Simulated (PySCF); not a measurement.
**triplet C6H6O at 3 levels**

Wanted: a comparison of 3 runs (UBHLYP/6-31G*, UCAM-B3LYP/6-31G*, USCS-MP2/6-31G*) of triplet C6H6O. The job is set up through a Python script.

Program for the calculation: PySCF 2.14.0.

2 further runs of the same task are left out: 2 set aside as unsound or not needed.

### 1 Starting point

C6H6O has 13 atoms, charge 0, and is taken as a triplet. As SMILES of the parent species, `O=C1C=CC=CC1`. Geometry: relaxed at GFN2-xTB. That shape belongs to the parent species and isn't relaxed for this state.

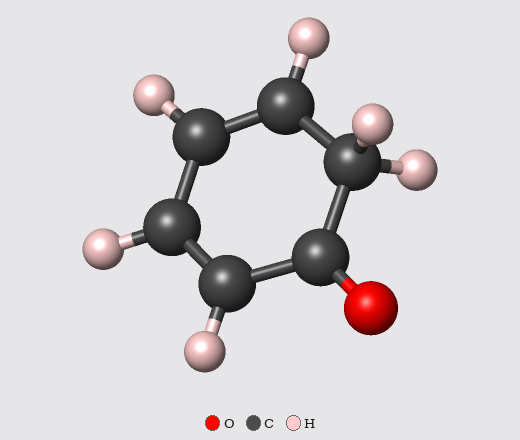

Viewed from a chosen angle; oxygen red, carbon dark grey, hydrogen pink.

### 2 The energy at UBHLYP/6-31G(d) (spherical functions) (run 1)

input.py

```python
from pyscf import gto, dft

mol = gto.M(
    atom='''
O      1.031280    -4.765587     0.864455
C      0.514837    -2.547181     0.562326
C     -0.695986    -1.023797     2.511559
C     -1.271464     1.426460     2.158559
C     -0.725995     2.709886    -0.169244
C      0.390115     1.484758    -2.077338
C      1.117508    -1.215226    -1.904334
H     -1.115864    -1.979715     4.266095
H     -2.175566     2.497972     3.645395
H     -1.249317     4.674729    -0.336409
H      0.805382     2.428279    -3.841246
H      0.221929    -2.282090    -3.437261
H      3.153140    -1.408488    -2.242557
''',
    charge=0,
    spin=2,
    verbose=3,
    max_memory=1860,
    basis='6-31g*',
    unit='bohr',
)

mf = dft.UKS(mol, xc='bhandhlyp')
mf.conv_tol = 1e-10
mf.grids.level = 5
mf.kernel()
if not mf.converged:
    mf = mf.newton().run(mf.mo_coeff, mf.mo_occ)

e_tot = mf.e_tot
print('E = %.10f Eh' % e_tot)
```

Command:

```
OMP_NUM_THREADS=1 python input.py
```

Log:

```text
WARN: HOMO -0.11771337284199 >= LUMO -0.271203910378729

converged SCF energy = -307.159710203107  <S^2> = 2.0427575  2S+1 = 3.0283709
E = -307.1597102031 Eh
```

Wall time 2 min (1 thread of Intel Xeon Platinum 8175M at 2.50GHz (Skylake/Cascade Lake), shared host); peak memory 0.62 GiB.

### 3 A single-point energy at UCAM-B3LYP/6-31G(d) (spherical functions) (run 2)

geometry.xyz

```xyz
13

O      0.545730    -2.521840     0.457450
C      0.272440    -1.347910     0.297570
C     -0.368300    -0.541770     1.329060
C     -0.672830     0.754850     1.142260
C     -0.384180     1.434010    -0.089560
C      0.206440     0.785700    -1.099280
C      0.591360    -0.643070    -1.007730
H     -0.590490    -1.047620     2.257520
H     -1.151260     1.321870     1.929060
H     -0.661110     2.473760    -0.178020
H      0.426190     1.284990    -2.032700
H      0.117440    -1.207630    -1.818920
H      1.668570    -0.745340    -1.186710
```

run.py

```python
from pyscf import gto, dft

mol = gto.M(
    atom='geometry.xyz',
    basis='6-31g*',
    max_memory=1860,
    charge=0,
    verbose=3,
    spin=2,
)

ks = dft.UKS(mol, xc='cam-b3lyp')
ks.grids.level = 5
ks.conv_tol = 1e-10
ks.kernel()
if not ks.converged:
    ks = ks.newton().run(ks.mo_coeff, ks.mo_occ)

e_tot = ks.e_tot
print('Final energy', e_tot)
```

Command:

```
OMP_NUM_THREADS=1 python run.py
```

Log:

```text
WARN: HOMO -0.120865999713299 >= LUMO -0.271895248642551

converged SCF energy = -307.172362660476  <S^2> = 2.0219664  2S+1 = 3.0146087
Final energy -307.17236266047576
```

It took 2.9 min on 1 thread of Intel Xeon Platinum 8175M at 2.50GHz (Skylake/Cascade Lake), shared host; peak memory 0.62 GiB.

### 4 A single-point energy at USCS-MP2/6-31G(d) (spherical functions) (run 3)

job.py

```python
from pyscf import gto, scf, mp

system = gto.M(
    atom='''
O    0.545730  -2.521840   0.457450
C    0.272440  -1.347910   0.297570
C   -0.368300  -0.541770   1.329060
C   -0.672830   0.754850   1.142260
C   -0.384180   1.434010  -0.089560
C    0.206440   0.785700  -1.099280
C    0.591360  -0.643070  -1.007730
H   -0.590490  -1.047620   2.257520
H   -1.151260   1.321870   1.929060
H   -0.661110   2.473760  -0.178020
H    0.426190   1.284990  -2.032700
H    0.117440  -1.207630  -1.818920
H    1.668570  -0.745340  -1.186710
''',
    basis='6-31g*',
    verbose=3,
    max_memory=1860,
    spin=2,
)

mf = scf.UHF(system)
mf.conv_tol = 1e-10
mf.kernel()
if not mf.converged:
    mf = mf.newton().run(mf.mo_coeff, mf.mo_occ)

pt = mp.MP2(mf, frozen=7).run()
e_final = mf.e_tot + 1.2 * pt.e_corr_os + pt.e_corr_ss / 3
print('E = %.10f Eh' % e_final)
```

Command:

```
OMP_NUM_THREADS=1 python job.py
```

Log:

```text
WARN: HOMO -0.0415119398894328 >= LUMO -0.225100603316404

converged SCF energy = -305.463764727005  <S^2> = 2.2513968  2S+1 = 3.1631609
E(UMP2) = -306.317151659825  E_corr = -0.853386932820026
E(SCS-UMP2) = -306.291664790299  E_corr = -0.827900063294039
E = -306.2916647903 Eh
```

It took 10 s on 1 thread of Intel Xeon Platinum 8175M at 2.50GHz (Skylake/Cascade Lake), shared host; peak memory 0.38 GiB.

### 5 All runs side by side

```
run                                    level  integration grid  frozen core orbitals  energy (Eh)  dipole moment (D) of the reference  HOMO energy (eV)  LUMO energy (eV)  wall time
  1      UBHLYP/6-31G* (spherical functions)                 5                     –  -307.159710                                3.64             -4.99             -3.14      2 min
  2  UCAM-B3LYP/6-31G* (spherical functions)                 5                     –  -307.172363                                3.58             -5.23             -3.16    2.9 min
  3    USCS-MP2/6-31G* (spherical functions)                 –                     7  -306.291665                                3.19             -6.97              0.49       10 s
```

### 6 What came out

| quantity | value |
| --- | --- |
| run 3: total energy | -306.29166 Eh |
| run 3: dipole moment (Hartree–Fock density) | 3.19 D |
| run 3: HOMO energy (Hartree–Fock orbitals) (highest over α and β) | -6.97 eV |
| run 3: LUMO energy (Hartree–Fock orbitals) (lowest over α and β) | 0.49 eV |
| run 3: correlation energy (7 core orbitals frozen) | -827.9 mEh |
| run 3: ⟨S²⟩ of the reference determinant | 2.251 |

**Reading.** Totals of different functionals can't be ranked against each other. Spin contamination of the reference: run 3 ⟨S²⟩ = 2.25. All runs together took 5 min, the longest 2.9 min.
